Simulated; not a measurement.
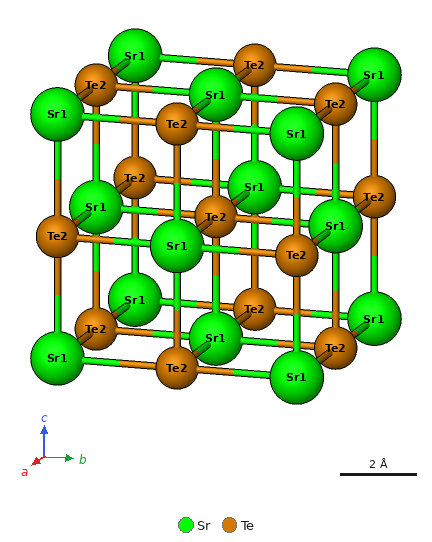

Figure 1. The structure as given in the input (ball-and-stick view of the cell 4 times as large as that of the calculation, set on its symmetry axes, seen slightly off an axis; atoms are numbered from 1 in the order of the input). An atom can appear more than once, as a periodic image. Near neighbours in the periodic cell (some may lie outside the picture): Sr has 6 Te at 3.35 Å; Te has 6 Sr at 3.35 Å.

Single-point calculation, with input and output: SrTe

- system: SrTe (2 atoms in the cell)
- method: DFT, PBE, plane waves, PAW, no spin polarisation

The structure was built on a prototype by a generator. The geometry comes from this level: r2SCAN. It belongs to a series of runs on one base structure; here: drawn settings. Figures and captions count atoms from 1; the log counts them from 0 in places.

**Input file**
```yaml
crystal:
  lattice:
    - [0.0, 3.352758202, 3.352758202]
    - [3.352758202, 0.0, 3.352758202]
    - [3.352758202, 3.352758202, 0.0]
  atoms:
    - { symbol: Sr, position: [0.0, 0.0, 0.0] }
    - { symbol: Te, position: [0.5, 0.5, 0.5] }
kpoints:
  mp_grid: { grid: [4, 4, 4] }
hamiltonian:
  xc: pbe
scf:
  occupations: { method: fixed }
output:
  optics:
    e_range: [2, 15]
    de: 0.1
    sigma: 0.03
    scissors: 2.5
    scheme: gaussian
    bands: scf
  write_density: true
  write_potential: true
  elf: true
  volumetric_format: npy
```

Machine: 4 threads of Arm Neoverse V2, 24 GiB of memory available, shared host.

Command:
```bash
dft run input.yaml --threads 4 --pin off --max-ram 3686MiB --backend cpu --events-out ev --progress --plain --runs-dir out
```

**What the program printed**
```
Engine: dft, aarch64-unknown-linux-gnu
Pseudopotentials: kind: paw
Pseudopotential: Sr, paw, valence charge 10, recommended cutoff 420 eV (normal), Sr.paw
Pseudopotential: Te, paw, valence charge 16, recommended cutoff 420 eV (normal), Te.paw
Functional definition: PBE
  parameter kappa = 0.804
  parameter beta = 0.06672455060314922
  exchange = pbe_x(kappa = kappa, mu = beta*pi^2/3)
  correlation = pbe_c(beta = beta)
Crystal: 2 atoms, lattice volume = 75.377 Å³
Basis set: ecut = 420 eV, 1459 PW (Γ)
Bands: 17, of which v1, the nominal top of the filled ones, is band 13 counted from 1 (12 counted from 0)
Symmetry: 48 space group operations
Space group: Fm-3m (ITA 225), of the structure as read, at distance tolerance 4.2e-5 Å
k-points: 8 of 64
Non-local potential: Sr, projectors of the file, l = 0: 3, l = 1: 2, l = 2: 2
Non-local potential: Te, projectors of the file, l = 0: 2, l = 1: 2, l = 2: 2, l = 3: 2
PAW form: soft (Blöchl's): semilocal exchange-correlation on the pseudo side does not see the compensation charge
PAW one-centre angular grid: Sr, 110 points (default); XC on 64 Gauss nodes
PAW one-centre angular grid: Te, 590 points (default); XC on 64 Gauss nodes
Initial density: superposition of atomic densities (neutral atoms: chi_scale 0, normalization atom), corrected by the library's trained network
Initial wavefunctions: pseudopotential atomic-orbital guess
Functional: x = pbe(κ = 0.804, μ = 0.2195149727645171), c = pbe(β = 0.06672455060314922)
SCF iter   1: F=—  HF=-10527.665242 eV  |F-HF|=—  |Δ(HF+E_count)|=         —  Δρ=3.53e-4  dr2=6.52e-5  ethr=1.77e-3  ⟨swp⟩=6.1  Hψ=700  notcnv=0  defer=9
preconditioner: auto → none  [insulator: Δε(μ)=1.756 eV  Ē_g=7.841 eV  n_scr=14 (ndim 8)  ℏωp=12.1 eV  f_vac=0.001  ε∞_Penn≈3.4]
SCF iter   2: F=—  HF=-10527.665619 eV  |F-HF|=—  |Δ(HF+E_count)|=   3.77e-4  Δρ=1.84e-4  dr2=2.64e-5  ethr=2.51e-7  ⟨swp⟩=4.1  Hψ=460  notcnv=0  defer=13
SCF iter   3: F=—  HF=-10527.665690 eV  |F-HF|=—  |Δ(HF+E_count)|=   7.14e-5  Δρ=1.32e-4  dr2=3.41e-5  ethr=1.02e-7  ⟨swp⟩=2.0  Hψ=258  notcnv=0  defer=13
SCF iter   4: F=—  HF=-10527.665678 eV  |F-HF|=—  |Δ(HF+E_count)|=   1.24e-5  Δρ=3.39e-5  dr2=1.72e-6  ethr=1.02e-7  ⟨swp⟩=3.0  Hψ=212  notcnv=0  defer=9
SCF iter   5: F=—  HF=-10527.665672 eV  |F-HF|=—  |Δ(HF+E_count)|=   6.01e-6  Δρ=1.88e-6  dr2=3.77e-9  ethr=6.60e-9  ⟨swp⟩=3.0  Hψ=235  notcnv=0  defer=6
SCF iter   6: F=—  HF=-10527.665672 eV  |F-HF|=—  |Δ(HF+E_count)|=   5.44e-9  Δρ=4.29e-7  dr2=8.59e-11  ethr=1.45e-11  ⟨swp⟩=2.0  Hψ=192  notcnv=0  defer=6
SCF iter   7: F=—  HF=-10527.665672 eV  |F-HF|=—  |Δ(HF+E_count)|=  2.16e-10  Δρ=2.00e-7  dr2=6.35e-11  ethr=1.00e-12  ⟨swp⟩=7.4  Hψ=629  notcnv=0
SCF iter   8: F=-10527.665672 eV  HF=-10527.665672 eV  |F-HF|=1.82e-12  |Δ(HF+E_count)|=  1.27e-11  Δρ=4.07e-8  dr2=1.86e-12  ethr=1.00e-12  ⟨swp⟩=2.0  Hψ=337  notcnv=0
SCF 1 converged in 8 iterations: F = -10527.665672 eV  dr2 = 1.86e-12
  greatest PAW one-centre occupation: 0.998 electrons in one spin orbital (limit 2), on the Te atom at site 1 (counted from 0), in its partial waves of l = 2
Optics k sum: 0 of 8 k-points
Optics k sum: 1 of 8 k-points
Optics k sum: 2 of 8 k-points
Optics k sum: 3 of 8 k-points
Optics k sum: 4 of 8 k-points
Optics k sum: 5 of 8 k-points
Optics k sum: 6 of 8 k-points
Optics k sum: 7 of 8 k-points
Optics k sum: 8 of 8 k-points
Optics k sum: 0 of 8 k-points
Optics k sum: 1 of 8 k-points
Optics k sum: 2 of 8 k-points
Optics k sum: 3 of 8 k-points
Optics k sum: 4 of 8 k-points
Optics k sum: 5 of 8 k-points
Optics k sum: 6 of 8 k-points
Optics k sum: 7 of 8 k-points
Optics k sum: 8 of 8 k-points
NSCF: frozen V_eff on 1 k-points
SCF converged after 8 iterations
Free energy (F): -10527.665672 eV
Harris-Foulkes:  -10527.665672 eV  (|F-HF|=1.82e-12)
Internal energy: -10527.665672 eV  (E = F + TS)
E sigma→0 (E₀):  -10527.665672 eV
Fermi energy:    6.498708 eV
--- Per-component energies (eV) ---
  E_band       = -378.361365
  E_kinetic    = 425.741069
  E_local      = -2117.987478  (includes V_loc(G=0)·N_el)
  E_nonlocal   = -107.921489
  E_hartree    = 1055.339098
  E_xc         = -298.164613
  E_vxc        = -266.949668  (∫ρ·V_xc dr)
  E_paw        = -7357.720023  (= ΣΔE_a)
  E_vpaw       = -421.921876  (= ΣTr[D̂ρ^β])
  E_aug_tail   = -0.000181  (compensation charges beyond the density's cutoff)
  E_ewald      = -2126.952055
  E_smearing   = -0.000000  (= −TS)
  E_closure    = 0.000000  (closes the sum)
  Σ components = -10527.665672   (vs F -10527.665672, Δ=0.00e0)
--- Band table (eV; the first three rows and the last of 8) ---
  k-point 0: bands = ["-28.5907", "-28.5907", "-28.5803", "-28.5803", "-28.5803", "-28.1855", "-10.1743", "-10.1743", "-10.1743", "-3.4123", "6.4987", "6.4987", "6.4987", "9.2691", "9.8052", "9.8052", "9.8052"]
  k-point 1: bands = ["-28.5907", "-28.5907", "-28.5802", "-28.5802", "-28.5802", "-28.1835", "-10.2333", "-10.1765", "-10.1765", "-3.1275", "4.8035", "5.8777", "5.8777", "9.7288", "10.5246", "10.5246", "11.5697"]
  k-point 2: bands = ["-28.5907", "-28.5907", "-28.5802", "-28.5800", "-28.5800", "-28.1816", "-10.2903", "-10.1788", "-10.1788", "-2.8107", "3.7380", "5.4397", "5.4397", "10.3523", "11.6398", "11.8237", "11.8237"]
  k-point 7: bands = ["-28.5960", "-28.5906", "-28.5801", "-28.5801", "-28.5798", "-28.1748", "-10.2295", "-10.2295", "-10.2129", "-2.8868", "4.9677", "4.9677", "5.0280", "10.4318", "10.4318", "10.9341", "12.1666"]
```

**File rho_z.tsv**
```
# z_ang	rho[e/angstrom^3]
# format = dft-planar-average/11
# lattice	0.000000000	3.352758202	3.352758202
# lattice	3.352758202	0.000000000	3.352758202
# lattice	3.352758202	3.352758202	0.000000000
# sites	2
# site	38	0.000000000	0.000000000	0.000000000
# site	52	3.352758202	3.352758202	3.352758202
0.000000	3.433207e-1
0.148172	3.417663e-1
0.296345	3.335227e-1
0.444517	3.120507e-1
0.592690	2.762415e-1
0.740862	2.336158e-1
0.889034	1.955453e-1
1.037207	1.710589e-1
1.185379	1.631920e-1
1.333551	1.711312e-1
1.481724	1.998147e-1
1.629896	2.629074e-1
1.778069	3.691943e-1
1.926241	5.084263e-1
2.074413	6.510461e-1
2.222586	7.585195e-1
2.370758	7.985180e-1
2.518930	7.585195e-1
2.667103	6.510461e-1
2.815275	5.084263e-1
2.963448	3.691943e-1
3.111620	2.629074e-1
3.259792	1.998147e-1
3.407965	1.711312e-1
3.556137	1.631920e-1
3.704309	1.710589e-1
3.852482	1.955453e-1
4.000654	2.336158e-1
4.148827	2.762415e-1
4.296999	3.120507e-1
4.445171	3.335227e-1
4.593344	3.417663e-1
```

**File optics_head.txt**
```
# E[eV]	eps2_xx	eps2_yy	eps2_zz	eps2_xy	eps2_xz	eps2_yz	eps1_xx	eps1_yy	eps1_zz	eps1_xy	eps1_xz	eps1_yz	loss_summed_bands_xx	loss_summed_bands_yy	loss_summed_bands_zz
# format = dft-optics/6
# eps_inf(xx yy zz) = 3.914502 3.914502 3.914502
# eps_inf_bands = summed_by_request
# eps_inf_summed_bands(xx yy zz) = 3.914502 3.914502 3.914502
# k_sum = mesh_cells
# eps2_relative_error = 0.0096
# eps_inf_relative_error = 0.0037
# f_sum_n_eff(xx yy zz) = 8.263694 8.263694 8.263694 of n_electrons = 26.000000
# f_sum_n_eff_momentum_only(xx yy zz) = 7.880399 7.880399 7.880399
# loss_f_sum_n_eff(xx yy zz) = 11.352421 11.352421 11.352421
# perfect_screening_sum(xx yy zz) = 0.744540 0.744540 0.744540
# perfect_screening_sum_on_rows(xx yy zz) = 0.130632 0.130632 0.130632
# the maxima of the summed bands' own loss function (the loss_summed_bands columns) are measured between the rows too: peak_sampling_summed_bands says what part of their heights the rows count for, and missed_extrema_summed_bands lists those of which they count for under four fifths, the half width
# peak_sampling_summed_bands_xx(least_part_sampled least_sampled_at_ev n_extrema n_missed) = 0.000000e0 13.58770715455027 21 2
# missed_extrema_summed_bands_xx_0(kind at_ev height curvature_half_width_ev lorentzian_area_ev part_sampled) = finite 9.662851463106081 1.237320e-1 5.911214e-2 2.297780e-2 7.168772e-1
# missed_extrema_summed_bands_xx_1(kind at_ev weight_ev part_sampled) = pole 13.58770715455027 1.058774e1 0.000000e0
# peak_sampling_summed_bands_yy(least_part_sampled least_sampled_at_ev n_extrema n_missed) = 0.000000e0 13.587707154550271 21 2
# missed_extrema_summed_bands_yy_0(kind at_ev height curvature_half_width_ev lorentzian_area_ev part_sampled) = finite 9.662851463106081 1.237320e-1 5.911214e-2 2.297780e-2 7.168772e-1
# missed_extrema_summed_bands_yy_1(kind at_ev weight_ev part_sampled) = pole 13.587707154550271 1.058774e1 0.000000e0
# peak_sampling_summed_bands_zz(least_part_sampled least_sampled_at_ev n_extrema n_missed) = 0.000000e0 13.587707154550273 21 2
# missed_extrema_summed_bands_zz_0(kind at_ev height curvature_half_width_ev lorentzian_area_ev part_sampled) = finite 9.662851463106081 1.237320e-1 5.911214e-2 2.297780e-2 7.168772e-1
# missed_extrema_summed_bands_zz_1(kind at_ev weight_ev part_sampled) = pole 13.587707154550273 1.058774e1 0.000000e0
# n_bands = 17
# the loss_summed_bands columns' heights are not shown to be converged in n_bands (the SCF's count)
# valid_up_to_ev = 5.716464
# loss_band_truncation_warned_of = loss_summed_bands_xx loss_summed_bands_yy loss_summed_bands_zz
# least_direct_gap_ev = 2.485115e0 at k(fractional) = 0.000000 -0.500000 -0.500000, k_point = 6, channel = 0, bands = 12 13 (counted from 0)
# evaluated_top_ev = 43.800000
# all_electron_strengths = true
```

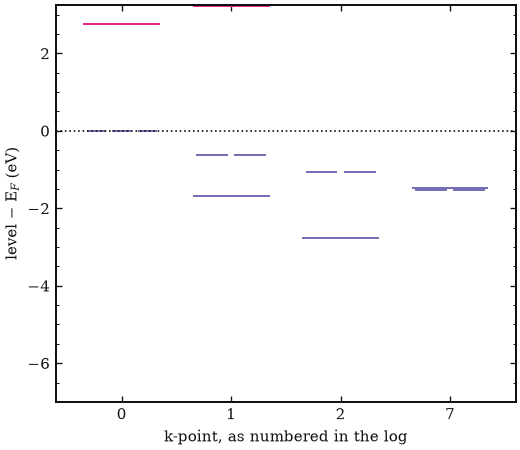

Figure 2. Kohn–Sham levels near the Fermi level (dotted) at the few k-points that the log prints; levels within 0.02 eV of each other stand side by side. Among these points the highest filled and lowest empty levels are 2.77 eV apart; the gap on the full mesh, 1.76 eV, has an edge at a point that isn't printed.

**Key numbers**

```csv
quantity,value
outcome,converged
space group (tolerance 0.01 Å),Fm-3m (225)
electrons treated,26
free energy,−10527.6657 eV
Fermi energy,6.499 eV
gap on the k-point mesh,1.76 eV
wall time,2.8 s (CPU time 9.7 s)
peak memory,0.47 GiB
```

**Remarks**

Settings chosen away from the usual ones: drawn settings.
